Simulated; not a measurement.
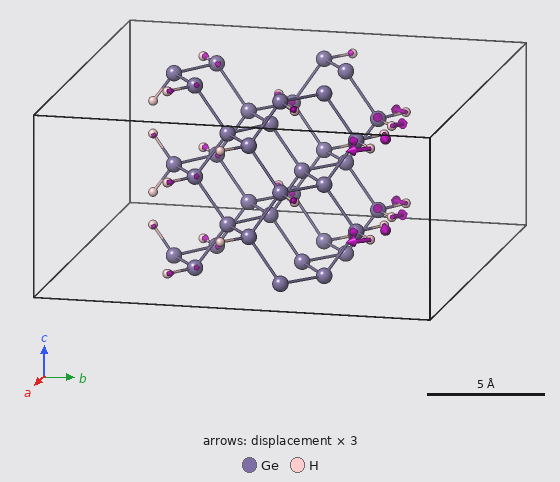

A relaxation of a wire of composition Ge15H12. The starting structure is drawn; purple arrows show the displacements, 3 times their true length.

A ball-and-stick model of the 2 repeat of the cell, with the vacuum cut short (origin shifted), seen slightly off an axis.

Method: DFT, PBEsol, PAW, plane waves. Set-up: plane-wave cutoff 420 eV; k-point mesh 1 × 1 × 8; no spin polarisation; atoms relaxed in a fixed cell; force threshold 0.03 eV/Å; at most 80 steps.

Q: What happened in the run?

A: The largest moves relative to the structure's centre, 0.40 Å, are those of H atoms. Largest moves by element: H 0.40 Å, Ge 0.18 Å. The cell stays as it was. Among the contacts that change: Ge–Ge 2.534 → 2.430 Å, Ge–H 1.601 → 1.536 Å, Ge–H 1.606 → 1.552 Å, Ge–Ge 2.486 → 2.433 Å. Bond angles that change, for instance: Ge–Ge–Ge 108.3° → 111.8°, Ge–Ge–H 111.5° → 108.0°, Ge–Ge–H 107.5° → 110.8°. The energy falls by 0.387 eV per cell of the calculation in 5 geometry steps. The largest force component goes from 0.74 to 0.01 eV/Å.

Run time: the PBEsol relaxation behind this (27 atoms in its input) took 4.2 s on one NVIDIA GB200 GPU, with 8 threads of Arm Neoverse V2. Launch command: `dft run in.yaml --threads 8 --pin off --max-ram 118750MiB --runs-dir r --events-out ev --progress --plain --backend cuda --devices 0, --max-vram 170GiB`. The host was shared, and the program was a development build.
